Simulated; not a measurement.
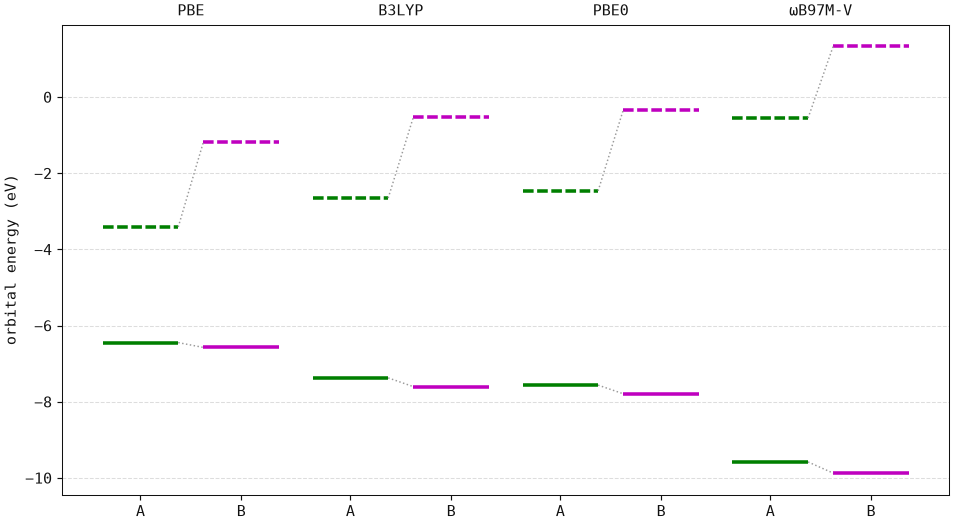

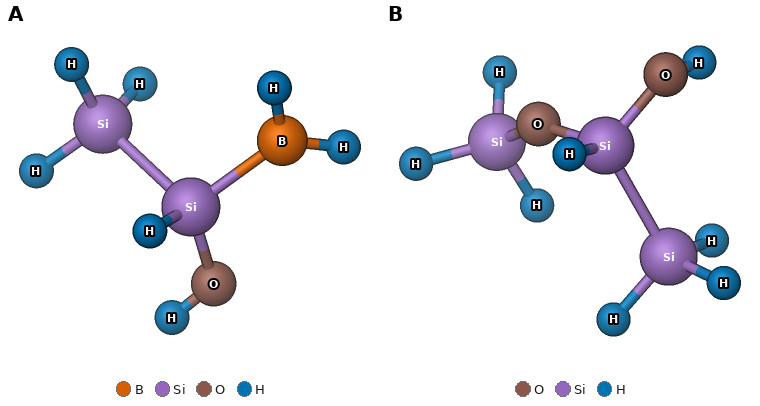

One change: A, BSi₂H₇O (SMILES B[Si@H](O)[SiH3]), becomes B, Si₃H₈O₂ (SMILES O[Si@H]([SiH3])O[SiH3]). BH₂ on Si is replaced by SiH₃O (bound through O). HOMO (solid) and LUMO (dashed) computed in def2-TZVPP at PBE0-D4/def2-TZVP geometries, both minima by their frequencies, gas phase. Empty levels above zero depend strongly on the basis.

What does the change do to HOMO and LUMO?

PBE: the HOMO falls by 0.13 eV, the LUMO rises by 2.23 eV, and the separation goes from 3.04 to 5.40 eV. B3LYP: the HOMO falls by 0.23 eV, the LUMO rises by 2.13 eV, and the separation goes from 4.72 to 7.08 eV. PBE0: the HOMO falls by 0.23 eV, the LUMO rises by 2.13 eV, and the separation goes from 5.10 to 7.46 eV. ωB97M-V: the HOMO falls by 0.29 eV, the LUMO rises by 1.89 eV, and the separation goes from 9.03 to 11.21 eV.

Do the functionals agree on the effect?

They agree on the direction for both levels; the HOMO shift lies between −0.29 and −0.13 eV and the LUMO shift between 1.89 and 2.23 eV, while the separations themselves differ by up to 6.0 eV between functionals.

Known limits of this run: one conformer of each flexible molecule.
